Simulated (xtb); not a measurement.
**Energy and gradient calculation of ZnP₂H₆Cl₂ (charge +1)**

System: ZnP₂H₆Cl₂ (ZnCl2(PH3)2), charge +1, multiplicity 2.
Method: GFN0-xTB (xtb 6.7.1).

The geometry is that of the parent species in another charge or spin state. The geometry comes from this level: GFN2-xTB.

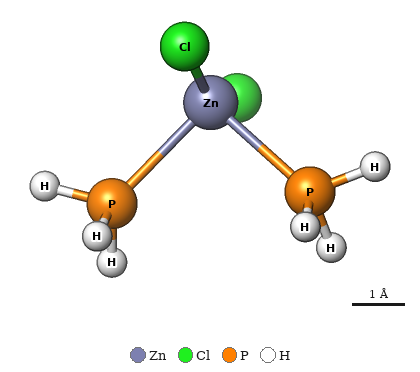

Fig. 1: The structure (ball-and-stick view, seen at a tilt). Sticks mark near contacts.

**Results in brief**

| quantity | value |
| --- | --- |
| outcome | converged |
| electrons treated | 31 |
| total energy | −15.957103 hartree |
| dispersion energy | −0.003601 hartree |
| basis functions | 56 |
| largest force | 1.225 eV/Å |
| hardware | 1 thread of Arm Neoverse V1, 24 GiB of memory available, shared host |
| peak memory | 0.071 GiB |

**Input file (coord)**
```
$coord
      2.360305724180     -0.001228321981      1.712280841523  zn
      1.057056102332      0.160343261674      5.624599734597  cl
      5.559801025784     -0.130485588905     -0.902816656040  cl
     -0.583528530023      3.718886526957     -0.416004309075  p
     -1.008452346407      3.930573647438     -2.978548523113  h
      0.131808397193      6.202742545165     -0.088798230596  h
     -3.064077527513      4.087912244574      0.291509151985  h
     -0.593827537402     -3.728675308283     -0.384370293749  p
     -3.099793351269     -4.148855912093      0.198402345824  h
      0.137345294738     -6.211359696294     -0.088873819641  h
     -0.896618354351     -3.879853398253     -2.967380241716  h
$end
```

Command:
```bash
xtb coord --gfn 0 --json --grad --chrg 1 -u 1 > run.log
```

**Output**
```
* xtb version 6.7.1
   ID    Z sym.   atoms
    1   30 zn     1
    2   17 cl     2, 3
    3   15 p      4, 8
    4    1 h      5-7, 9-11

           -------------------------------------------------
          |                Calculation Setup                |
           -------------------------------------------------

          program call               : xtb coord --gfn 0 --json --grad --chrg 1 -u 1
          coordinate file            : coord
          omp threads                :                     1

molecular fragmentation (1/2 indicates fragments):
11111112222
# atoms in fragment 1/2:     7     4
 fragment masses (1/2) :      170.28       34.00
CMA distance (Bohr)    :   5.732
constraining FC (au)   :  0.0500

           -------------------------------------------------
          |                 G F N 0 - x T B                 |
           -------------------------------------------------

      * Hamiltonian:
        H0-scaling (s, p, d)           2.000000    2.486800    2.270000
        zeta-weighting                 1.000000
      * Dispersion:
        s8                             2.850000
        a1                             0.800000
        a2                             4.600000
        s9                             0.000000
      * Repulsion:
        kExp                           1.500000
        rExp                           1.000000
      * Coulomb:
        alpha                          0.000000
        third order                    atomic
        anisotropic                    false
      * Polar bond correction:
        rad-shift                      0.053700
        strength                      -0.012900
        en-exp                         3.484700
        en-scale                       0.509700

          ...................................................
          :                      SETUP                      :
          :.................................................:
          :  # basis functions                  56          :
          :  # atomic orbitals                  52          :
          :  # shells                           26          :
          :  # electrons                        31          :
          :  electronic temp.          300.0000000     K    :
          :  accuracy                    1.0000000          :
          :  -> integral cutoff          0.2500000E+02      :
          :  -> integral neglect         0.1000000E-07      :
          ...................................................
  Checking positiv definite overlap ...  done.

         #    Occupation            Energy/Eh            Energy/eV
      -------------------------------------------------------------
         1        2.0000           -0.9729871             -26.4763
       ...           ...                  ...                  ...
        10        2.0000           -0.4646814             -12.6446
        11        2.0000           -0.4643702             -12.6362
        12        2.0000           -0.4614835             -12.5576
        13        2.0000           -0.4548757             -12.3778
        14        2.0000           -0.4546890             -12.3727
        15        1.9739           -0.4352495             -11.8437
        16        1.0261           -0.4283726             -11.6566 (HOMO)
        17                         -0.2166217              -5.8946 (LUMO)
        18                         -0.2090605              -5.6888
        19                         -0.2066001              -5.6219
        20                         -0.2025675              -5.5121
        21                         -0.1732230              -4.7136
       ...                                ...                  ...
        52                          1.0555577              28.7232
      -------------------------------------------------------------
                  HL-Gap            0.2117509 Eh            5.7620 eV
             Fermi-level            0.0000000 Eh            0.0000 eV

 EHT (total)                   0 d,  0 h,  0 min,  0.004 sec
 EHT setup                      ...        0 min,  0.000 sec (  1.670%)
 Coordination number            ...        0 min,  0.000 sec (  0.658%)
 EEQ model density              ...        0 min,  0.000 sec (  0.760%)
 D4 Dispersion                  ...        0 min,  0.000 sec (  2.877%)
 Integral evaluation            ...        0 min,  0.001 sec ( 28.151%)
 Cholesky factorization         ...        0 min,  0.000 sec (  1.850%)
 Zeroth order Hamiltonian       ...        0 min,  0.001 sec ( 14.200%)
 Gradient calculation           ...        0 min,  0.002 sec ( 44.974%)

         :::::::::::::::::::::::::::::::::::::::::::::::::::::
         ::                     SUMMARY                     ::
         :::::::::::::::::::::::::::::::::::::::::::::::::::::
         :: total energy             -15.957102535906 Eh    ::
         :: gradient norm              0.032593478700 Eh/a0 ::
         :: HOMO-LUMO gap              5.762035594254 eV    ::
         ::.................................................::
         :: H0 energy                -17.365915549045 Eh    ::
         :: repulsion energy           0.082288871740 Eh    ::
         :: electrostat energy         1.330124712096 Eh    ::
         :: -> Gsolv                   0.000000000000 Eh    ::
         ::    -> Gsasa                0.000000000000 Eh    ::
         ::    -> Gshift               0.000000000000 Eh    ::
         :: dispersion energy         -0.003600570697 Eh    ::
         :: short-range corr.          0.000000000000 Eh    ::
         :: add. restraining           0.000000000000 Eh    ::
         :: total charge               1.000000000000 e     ::
         :::::::::::::::::::::::::::::::::::::::::::::::::::::

           -------------------------------------------------
          |                Property Printout                |
           -------------------------------------------------

    * Orbital Energies and Occupations

         #    Occupation            Energy/Eh            Energy/eV
      -------------------------------------------------------------
         1        2.0000           -0.9729871             -26.4763
       ...           ...                  ...                  ...
         4        2.0000           -0.6382094             -17.3666
         5        2.0000           -0.5061260             -13.7724
         6        2.0000           -0.5054176             -13.7531
         7        2.0000           -0.5051836             -13.7467
         8        2.0000           -0.5050741             -13.7438
         9        2.0000           -0.4908837             -13.3576
        10        2.0000           -0.4646814             -12.6446
        11        2.0000           -0.4643702             -12.6362
        12        2.0000           -0.4614835             -12.5576
        13        2.0000           -0.4548757             -12.3778
        14        2.0000           -0.4546890             -12.3727
        15        1.9739           -0.4352495             -11.8437
        16        1.0261           -0.4283726             -11.6566 (HOMO)
        17                         -0.2166217              -5.8946 (LUMO)
        18                         -0.2090605              -5.6888
        19                         -0.2066001              -5.6219
        20                         -0.2025675              -5.5121
        21                         -0.1732230              -4.7136
        22                         -0.0983649              -2.6766
        23                         -0.0968962              -2.6367
        24                         -0.0964257              -2.6239
        25                         -0.0958320              -2.6077
        26                         -0.0823599              -2.2411
        27                         -0.0797820              -2.1710
       ...                                ...                  ...
        52                          1.0555577              28.7232
      -------------------------------------------------------------
                  HL-Gap            0.2117509 Eh            5.7620 eV
             Fermi-level            0.0000000 Eh            0.0000 eV

     #   Z          covCN         q      C6AA      α(0)
     1  30          2.851    -0.131   121.533    21.639
     2  17          0.766     0.047    95.767    14.958
     3  17          0.765     0.044    95.856    14.965
     4  15          3.592     0.187   155.686    22.358
     5   1          0.977     0.103     1.755     2.070
     6   1          0.977     0.125     1.567     1.956
     7   1          0.977     0.105     1.736     2.059
     8  15          3.593     0.187   155.674    22.357
     9   1          0.977     0.105     1.732     2.056
    10   1          0.977     0.125     1.568     1.956
    11   1          0.977     0.102     1.761     2.074

 Mol. C6AA /au·bohr⁶  :       3980.857586
 Mol. C8AA /au·bohr⁸  :     189100.574291
 Mol. α(0) /au        :        108.447349

Wiberg/Mayer (AO) data.
largest (>0.10) Wiberg bond orders for each atom

 ---------------------------------------------------------------------------
     #   Z sym  total        # sym  WBO       # sym  WBO       # sym  WBO
 ---------------------------------------------------------------------------
     1  30      1.873 --     2      0.567     3      0.563     8      0.346
                             4      0.342
     2  17      0.695 --     1      0.567
     3  17      0.694 --     1      0.563
     4  15      3.502 --     5      0.953     7      0.953     6      0.950
                             1      0.342     8      0.192
     5   1      0.971 --     4      0.953
     6   1      0.970 --     4      0.950
     7   1      0.971 --     4      0.953
     8  15      3.505 --    11      0.954     9      0.953    10      0.950
                             1      0.346     4      0.192
     9   1      0.971 --     8      0.953
    10   1      0.970 --     8      0.950
    11   1      0.971 --     8      0.954
 ---------------------------------------------------------------------------

Topologies differ in total number of bonds
Writing topology from bond orders to xtbtopo.mol

 dipole moment from electron density (au)
     X       Y       Z
  -2.2522   0.0195  -1.5478  total (Debye):    6.946

           -------------------------------------------------
          | TOTAL ENERGY              -15.957102535906 Eh   |
          | GRADIENT NORM               0.032593478700 Eh/α |
          | HOMO-LUMO GAP               5.762035594254 eV   |
           -------------------------------------------------

------------------------------------------------------------------------
------------------------------------------------------------------------
 total:
 *  cpu-time:     0 d,  0 h,  0 min,  0.014 sec
 * ratio c/w:     0.992 speedup
 SCF:
 *  cpu-time:     0 d,  0 h,  0 min,  0.004 sec
 * ratio c/w:     1.000 speedup
```

**Standard error**
```
normal termination of xtb
```
